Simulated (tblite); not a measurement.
# C11H18N2: the cost of one run

Programs: PySCF 2.14.0 with density-fitted response routines of our own, and tblite 0.8.0. All values are computed, except where a source is named. Atoms count from 0 throughout.

## Step 1: The molecule as given

31 atoms, charge 0, multiplicity 1; geometry from: MMFF94s geometry. This is the first candidate.

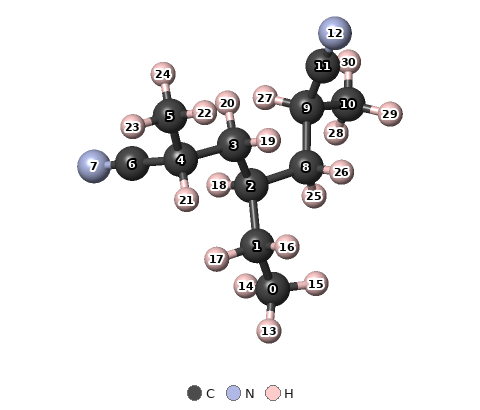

The starting geometry (carbon dark grey, nitrogen light blue, hydrogen pink), atoms numbered.

## Step 2: GFN2-xTB relaxation, isomer A, conformer 1

The job: settings as JSON, then the geometry in Å.

```
{"job": {"xc": "GFN2-xTB", "basis": "xTB", "kind": "relax"}, "charge": 0, "multiplicity": 1}
C     -0.090600    -2.496400    -1.860400
C      0.601400    -1.190800    -1.497400
C      0.095400    -0.528600    -0.188300
C      0.878000     0.780200     0.112500
C      2.414100     0.643100     0.202500
C      3.035800     2.010200     0.486900
C      2.819200    -0.314800     1.233100
N      3.127200    -1.079400     2.058400
C     -1.442500    -0.276200    -0.278500
C     -2.101300     0.383800     0.962200
C     -3.577400    -0.010900     1.054100
C     -2.008400     1.853600     0.894300
N     -1.920800     3.013700     0.844100
H      0.434700    -2.983900    -2.686200
H     -0.125100    -3.177900    -1.010800
H     -1.127100    -2.312900    -2.183800
H      0.529400    -0.490000    -2.323400
H      1.666700    -1.443500    -1.373700
H      0.246600    -1.226000     0.641400
H      0.632800     1.528300    -0.630600
H      0.535500     1.171400     1.091200
H      2.805200     0.316900    -0.771900
H      2.782600     2.743500    -0.275100
H      4.127500     1.934100     0.524500
H      2.704800     2.413100     1.457100
H     -1.939200    -1.249200    -0.414400
H     -1.666900     0.318600    -1.180400
H     -1.595600     0.028700     1.868800
H     -3.681200    -1.093200     1.159200
H     -4.130200     0.304400     0.173000
H     -4.042300     0.459400     1.926200
```

Run with:

```bash
$ OMP_NUM_THREADS=1 python ens_run.py task.json out
```

One launch serves the whole session.

**Question.** How long does this first job take on 1 thread of Intel Xeon 6975P-C, shared host?

About 3 s.
